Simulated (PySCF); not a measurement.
# C$_{4}$H$_{9}$BSi$_{2}$: what the fields show

```yaml
atoms:
  - { symbol: C, position_ang: [1.4186, 0.3684, 2.7495] }
  - { symbol: C, position_ang: [1.8195, 0.0263, 1.6683] }
  - { symbol: Si, position_ang: [2.3511, -0.5276, -0.0165] }
  - { symbol: Si, position_ang: [0.4574, -1.2692, -1.1707] }
  - { symbol: B, position_ang: [-0.8003, 0.2057, -1.3095] }
  - { symbol: C, position_ang: [-1.7166, 0.5470, -0.1166] }
  - { symbol: C, position_ang: [-2.8804, 1.1923, -0.2278] }
  - { symbol: H, position_ang: [1.0843, 0.6718, 3.7007] }
  - { symbol: H, position_ang: [3.0094, 0.6402, -0.6234] }
  - { symbol: H, position_ang: [3.3919, -1.5390, 0.2116] }
  - { symbol: H, position_ang: [0.9481, -1.8537, -2.4366] }
  - { symbol: H, position_ang: [-0.0148, -2.4566, -0.4294] }
  - { symbol: H, position_ang: [-0.8530, 0.8945, -2.2605] }
  - { symbol: H, position_ang: [-1.4485, 0.1944, 0.8765] }
  - { symbol: H, position_ang: [-3.2299, 1.5574, -1.1813] }
  - { symbol: H, position_ang: [-3.5445, 1.3570, 0.6079] }
```

Geometry: GFN2-xTB.

Method: PySCF 2.14.0, PBE0/pcSseg-1, SCF density, gas phase, non-relativistic.

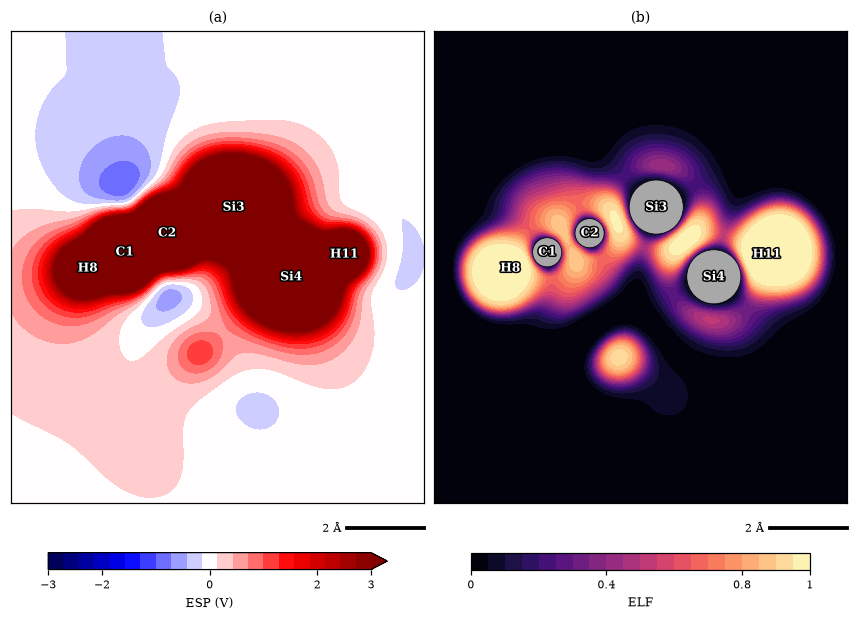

Figure 1. (a) molecular electrostatic potential; (b) electron localisation function on the plane of atoms C2, Si3 and Si4. Grey discs cover the atomic cores in the ELF map.

**Read the bonding off the picture.**

Atoms in the plane: C, Si and H.
C–C (1.20 Å): the ELF peaks at about 0.85 between the atoms (a multiple bond).
C–Si (1.85 Å): the ELF peaks at about 0.95 between the atoms, as expected for a covalent bond.
Si–Si (2.34 Å): the ELF peaks at about 1 between the atoms (a shared electron pair).
C–H (1.05 Å): the ELF climbs to about 1 towards the hydrogen, as it does in any bond to H: an ordinary covalent bond to hydrogen.
In this plane, outside the dense part of the molecule, the potential is most negative (−1.0 V) near C2.

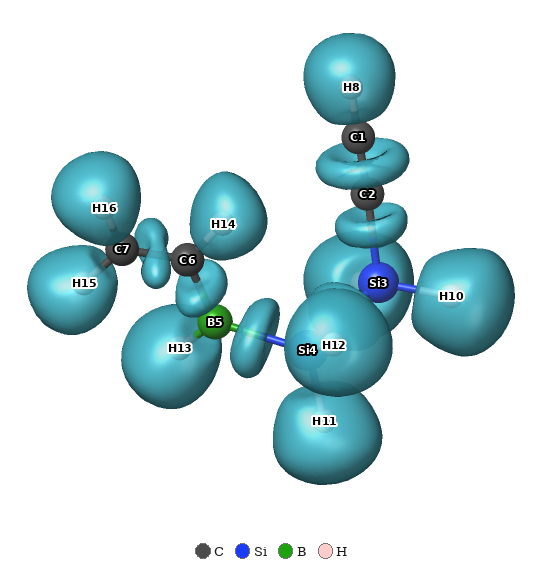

Figure 2. Isosurface of the electron localisation function at 0.8 (cyan), seen at an oblique angle. Only the valence region is drawn (cores and ρ < 0.01 e/Å³ removed).

**What do the ELF domains correspond to?**

The ELF exceeds this value in one region between bonded B–C atoms (shared pairs), one region between bonded B–Si atoms (shared pairs), two regions between bonded C–C atoms (shared pairs), one region between bonded C–Si atoms (shared pairs), one region between bonded Si–Si atoms (shared pairs) and nine regions around hydrogen nuclei. Along the contacts the grid gives the following. C–B (1.54 Å): the ELF peaks at about 0.95 between the atoms (localised, covalent bonding).

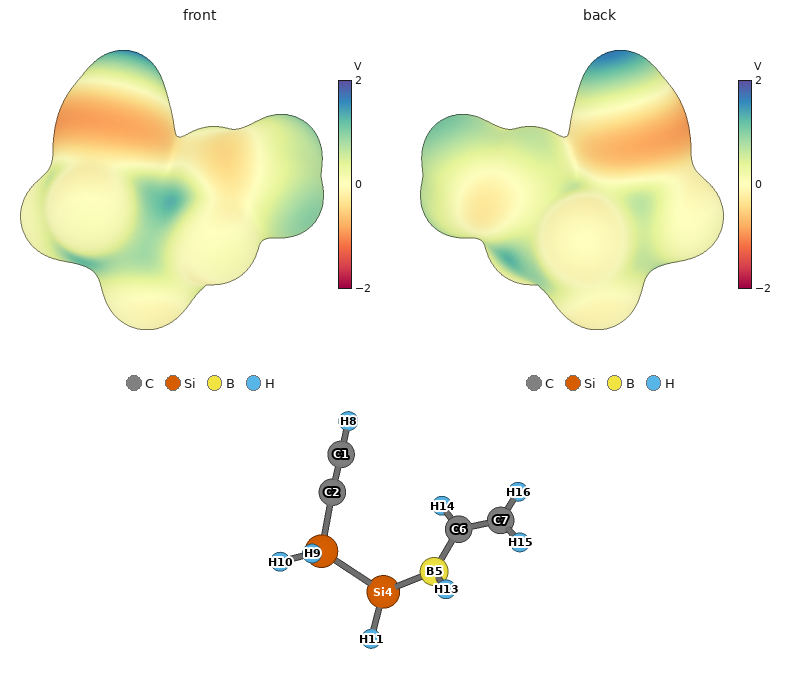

Figure 3. The molecular electrostatic potential painted on the density surface at 0.002 e/bohr³, seen from the front and from behind; the colour scale runs from red (negative) to blue (positive). The bare structure is drawn below in the same view.

**Which sites attract a positive test charge, and which a negative one?**

A positive charge is drawn to the negative regions and a negative charge to the positive ones. The most negative region (about −0.9 V, or −21 kcal/mol for a unit charge) lies over C1 and C2, the most positive (about +1.6 V, or +37 kcal/mol for a unit charge) over H8.

The PBE0/pcSseg-1 NMR shielding run behind this (16 atoms in its input) took 21 s on one thread of AMD EPYC 9B45, with a peak memory of 0.82 GiB. The host was shared, so the time is rough.
